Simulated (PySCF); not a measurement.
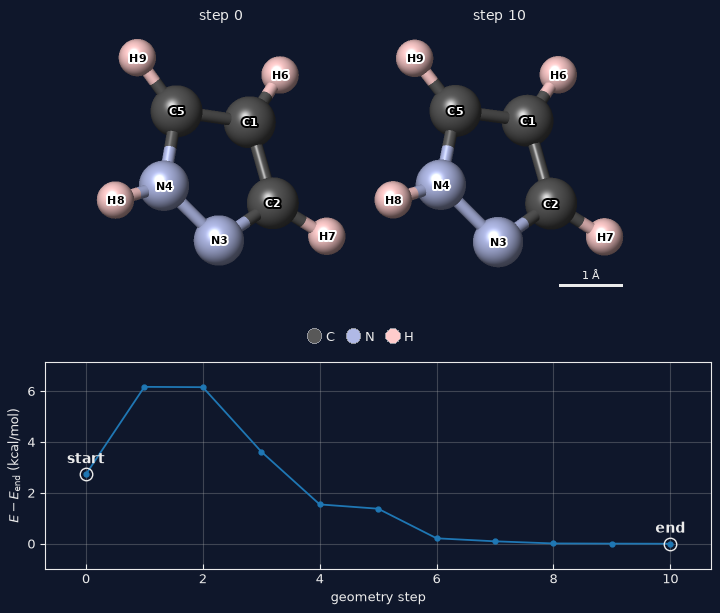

First and last geometry of a relaxation of C3H4N2, with the history of the run. A ball-and-stick model, seen at a tilt.

The start comes from GFN2-xTB. Its atoms were then displaced at random by about 0.01 Å.

Method: PBE0-D3(BJ)/def2-TZVP geometry optimisation, gas phase in PySCF 2.14.0, density-fitted response routines. 

Question: What do the curves and the structures tell?

Answer: It converged. The atom that moves furthest after the best rigid fit is N3 (0.033 Å). By element the largest moves are N 0.033 Å, C 0.029 Å, H 0.016 Å. Among the contacts that change: N3–N4 1.277 → 1.332 Å, C1–C2 1.371 → 1.406 Å, C1–H6 1.099 → 1.077 Å, N4–H8 1.015 → 1.004 Å. Among the angles between lasting bonds that change: N4–C5–H9 124.4° → 122.0°, C1–C5–N4 103.8° → 106.1°, C5–N4–H8 125.4° → 127.6°. Over 10 geometry steps the energy falls by 2.73 kcal/mol.

```csv
step,"E − E(0), kcal/mol"
0,0.00
1,3.44
2,3.42
3,0.89
4,-1.19
5,-1.35
6,-2.52
7,-2.64
8,-2.72
9,-2.73
10,-2.73
```

Timing: the PBE0-D3(BJ)/def2-TZVP geometry optimisation behind this (9 atoms in its input) took 2.1 min (wall time) on one thread of Arm Neoverse V1, with a peak memory of 0.78 GiB. The host was shared with other jobs.
